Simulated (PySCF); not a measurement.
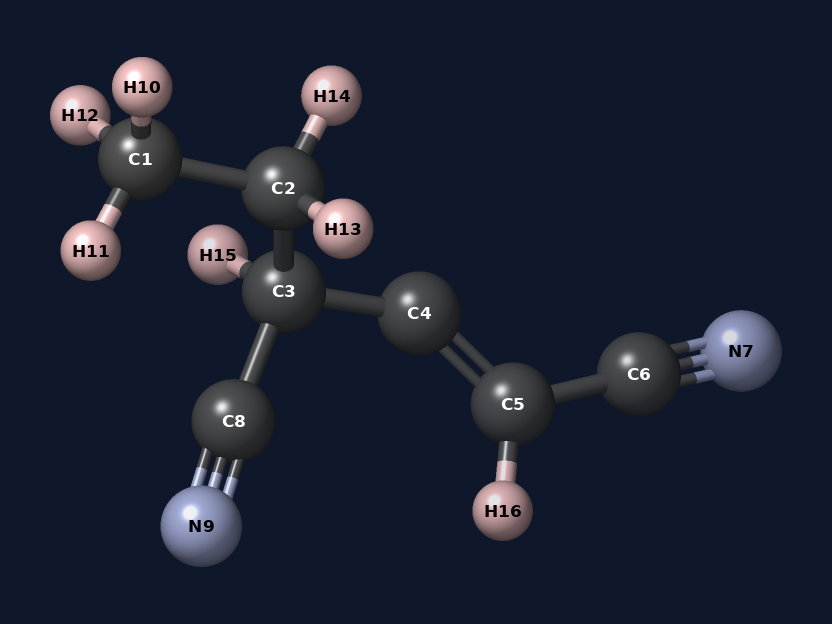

Charge 0, doublet. The computed structure is the end point of a GFN2-xTB optimisation. No frequency run is at hand to confirm it as a minimum. Level of theory: UKS B3LYP, pcH-1 on C H N, non-relativistic (PySCF 2.14.0). Fermi-contact and spin-dipolar terms alone, no spin-orbit part.

**Which nucleus has the largest dipolar (anisotropic) hyperfine coupling?**

13C at C4: principal values −85.8, −61.8, 147.7 MHz.

List the isotropic and dipolar parts for the nuclei with the largest dipolar parts, one of each equivalent set.

| atom | isotope | a_iso (MHz) | dipolar part (MHz) |
| --- | --- | --- | --- |
| C4 | 13C | 293.3 | −85.8, −61.8, 147.7 |
| C5 | 13C | −17.7 | −19.5, 1.9, 17.6 |
| H15 | 1H | 28.0 | −6.8, −5.6, 12.5 |
| C8 | 13C | 80.6 | −5.5, −3.1, 8.5 |
| H14 | 1H | −1.1 | −4.8, −3.2, 8.0 |
| C3 | 13C | 25.5 | −3.9, −3.1, 7.0 |
| H16 | 1H | 163.9 | −5.3, −1.5, 6.8 |
| H13 | 1H | −1.2 | −3.2, −2.9, 6.2 |

Time and hardware: the PySCF run behind this (16 atoms in its input) took 83 s of wall time on one thread of Arm Neoverse V1, with a peak memory of 0.98 GiB. The host was shared, so the time is rough.
